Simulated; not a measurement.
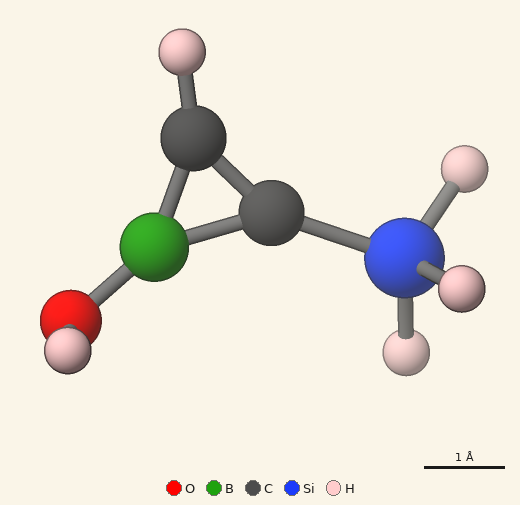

This is the input geometry for a relaxation of C₂H₅BOSi (coarse preliminary run). Style: ball-and-stick. Shown at a tilt.

The start comes from a force field.

Method: RKS PBE-D4/def2-SVP.

Input file:
```yaml
crystal:
  periodic: [false, false, false]
  atoms:
    - {symbol: O, position_ang: [-2.183500, -0.101000, -1.552700]}
    - {symbol: B, position_ang: [-0.847100, -0.195800, -1.137400]}
    - {symbol: C, position_ang: [0.567200, -0.444800, -1.429600]}
    - {symbol: C, position_ang: [0.290600, -0.162500, -0.090400]}
    - {symbol: Si, position_ang: [0.690600, 0.082800, 1.655200]}
    - {symbol: H, position_ang: [-2.329400, 0.919500, -1.789800]}
    - {symbol: H, position_ang: [1.409400, -0.664400, -2.129100]}
    - {symbol: H, position_ang: [1.908700, -0.709000, 1.981900]}
    - {symbol: H, position_ang: [1.003900, 1.527900, 1.929200]}
    - {symbol: H, position_ang: [-0.427300, -0.303800, 2.565600]}
basis:
  gaussian: {orbitals: def2-SVP}
hamiltonian: {xc: pbe, dispersion: d4}
relax: {f_tol: 0.03, max_steps: 200}
```

Q: What does the optimiser find from here?

A: The atom that moves furthest after the best rigid fit is O1 (0.64 Å). Largest moves by element: O 0.64 Å, H 0.59 Å, B 0.28 Å, C 0.20 Å, Si 0.06 Å. Some distances before and after: O1–H6 1.058 → 0.974 Å, C4–Si5 1.808 → 1.866 Å, O1–B2 1.403 → 1.357 Å, B2–C4 1.547 → 1.508 Å. Among the angles between lasting bonds that change: C3–C4–Si5 155.5° → 139.7°, B2–C4–Si5 145.0° → 158.8°, B2–C3–H7 152.4° → 161.2°. Among other motions, torsion angles change about O1–B2 by about 90°, C4–Si5 by about 25°. The energy falls by 0.793 eV in 9 accepted moves (11 points after the start). The largest force component goes from 3 to 0.015 eV/Å. The line search rejected the trial steps at points 4, 8 of the run, counted from 0. The run took about 50 core-seconds on a shared host.

The structure at the end:

```xyz
10

O    -1.9621    0.3370   -1.9656
B    -0.8052   -0.0025   -1.3421
C     0.5529   -0.5915   -1.3602
C     0.1164   -0.0947   -0.1515
Si    0.7135    0.1041    1.6056
H    -2.5931    0.7637   -1.3588
H     1.4741   -1.0790   -1.7189
H     2.0816   -0.4923    1.8063
H     0.7619    1.5692    1.9469
H    -0.2569   -0.5650    2.5412
```

The end point in the same view:

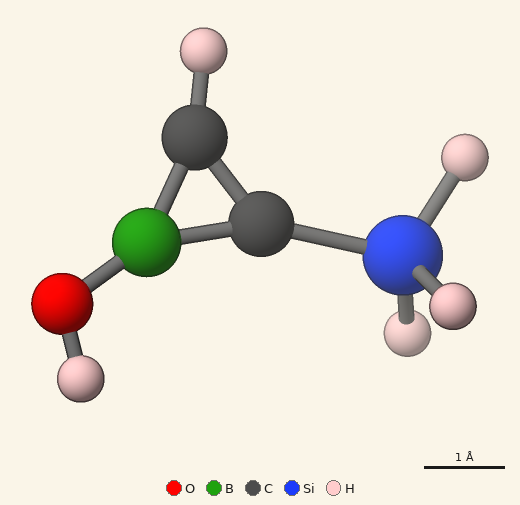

Hardware used: 2 threads of Arm Neoverse V2. The machine was shared, and the program was a development build.
